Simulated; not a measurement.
C2H8BN···CH4

Input

```
crystal:
  periodic: [false, false, false]
  atoms:
    - {symbol: B, position_ang: [-0.440243, 0.828848, -0.611692]}
    - {symbol: C, position_ang: [1.207910, -1.631300, 1.704386]}
    - {symbol: C, position_ang: [0.429051, 0.254615, -1.795960]}
    - {symbol: C, position_ang: [-1.837099, 0.191618, -0.250210]}
    - {symbol: H, position_ang: [1.060615, -0.565472, 1.531386]}
    - {symbol: N, position_ang: [0.037676, 1.912093, 0.133147]}
    - {symbol: H, position_ang: [2.272603, -1.862437, 1.677139]}
    - {symbol: H, position_ang: [0.802191, -1.903068, 2.678692]}
    - {symbol: H, position_ang: [0.694780, -2.198600, 0.928027]}
    - {symbol: H, position_ang: [0.662567, -0.801321, -1.622257]}
    - {symbol: H, position_ang: [-0.130973, 0.283623, -2.736701]}
    - {symbol: H, position_ang: [1.374224, 0.780980, -1.954672]}
    - {symbol: H, position_ang: [-2.348984, 0.677452, 0.584975]}
    - {symbol: H, position_ang: [-2.509620, 0.217568, -1.114213]}
    - {symbol: H, position_ang: [-1.720519, -0.867578, 0.003180]}
    - {symbol: H, position_ang: [-0.472848, 2.322523, 0.896324]}
    - {symbol: H, position_ang: [0.918868, 2.360354, -0.051450]}
basis:
  gaussian: {orbitals: def2-TZVPP}
hamiltonian: {xc: pbe0, dispersion: d4}
output: {orbitals: {seedname: orbitals}}
```

Run with:

```sh
dft run in.yaml --threads 8 --pin off --events-out ev --progress --plain --max-ram 19148MiB
```

The product side of a reaction path; geometry: PBE0-D4/def2-TZVP.

Theory: RKS PBE0-D4/def2-TZVPP.

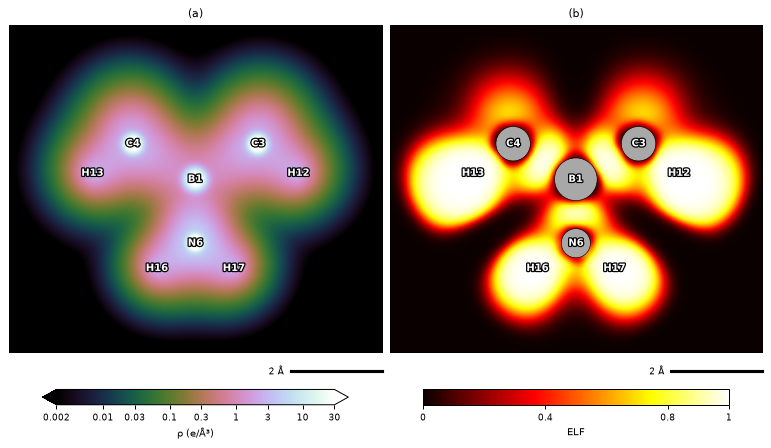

Figure 1. (a) electron density; (b) ELF on the plane of atoms B1, N6 and H16. Grey discs cover the atomic cores in the ELF map.

**Interpret the plot.**

- The section cuts through B, C, N and H sites.
- B–N (1.40 Å): ρ is about 2 e/Å³ halfway; the ELF peaks at about 0.90 between the atoms (a short, strongly polar bond).
- C–B (1.58 Å): the density is about 1.4 e/Å³ at the midpoint; the ELF peaks at about 1 between the atoms: a covalent bond.
- N–H (1.01 Å): ρ at the midpoint is about 2.9 e/Å³; the ELF climbs to about 1 towards the hydrogen, as it does in any bond to H: an ordinary covalent bond to hydrogen.
- C–H (1.09 Å): the density is about 1.9 e/Å³ at the midpoint; the ELF climbs to about 1 towards the hydrogen (a covalent bond by its length).

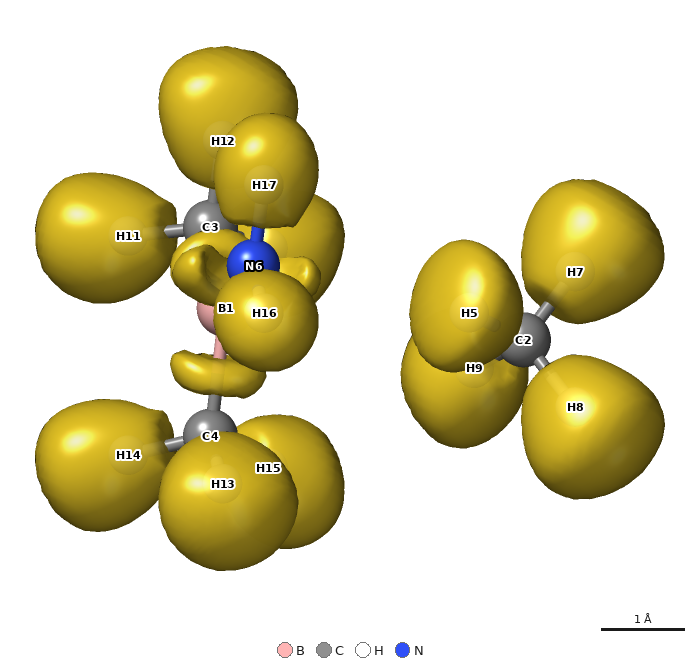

Figure 2. Isosurface of the electron localisation function at 0.85 (yellow), seen at a tilt. Core shells and regions of very low density are left out.

**Where are the electrons localised?**

The surface consists of two regions between bonded B–C atoms (shared pairs), one region between bonded B–N atoms (shared pairs) and twelve regions around hydrogen nuclei. Profiles from the grid: B1···H5 (2.96 Å): the ELF dips to about 0 between them; a weak contact between the two molecules.

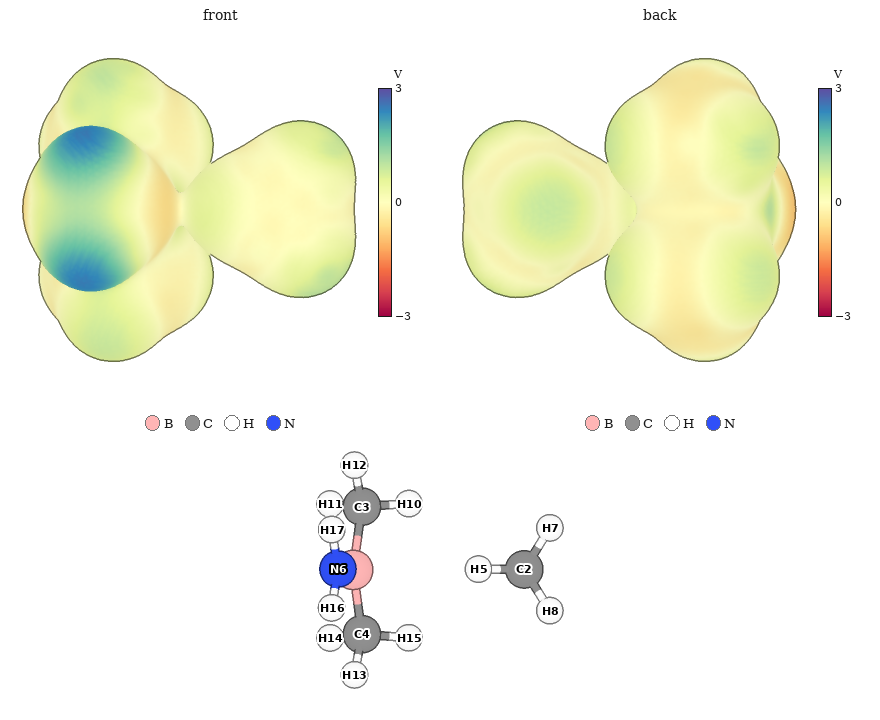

Figure 3. The molecular electrostatic potential painted on the density surface at 0.004 e/bohr³, seen from the front and from behind; red is negative and blue positive. The bare structure is drawn below in the same view.

**Where is the surface potential most negative and most positive?**

The most negative region (about −0.8 V) lies over N6, the most positive (about +2.4 V) over H16 and H17.

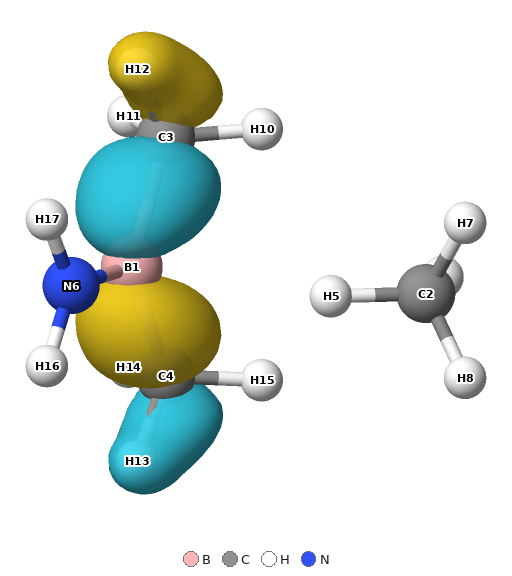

Figure 4. The HOMO−1 at ±0.2 Å⁻³ᐟ² (yellow and cyan are the two phases), seen at a tilt.

**What is the character of this orbital?**

Its weight (Hirshfeld) is mainly on C4 (about 25 %), C3 (about 25 %) and B1 (about 25 %). Its energy is −8.45 eV.

Timing: the PBE0-D4/def2-TZVPP run behind this (17 atoms in its input) took 1.2 s (wall time) on 8 threads of Intel Xeon 6975P-C. The host was shared, and the program was a development build.
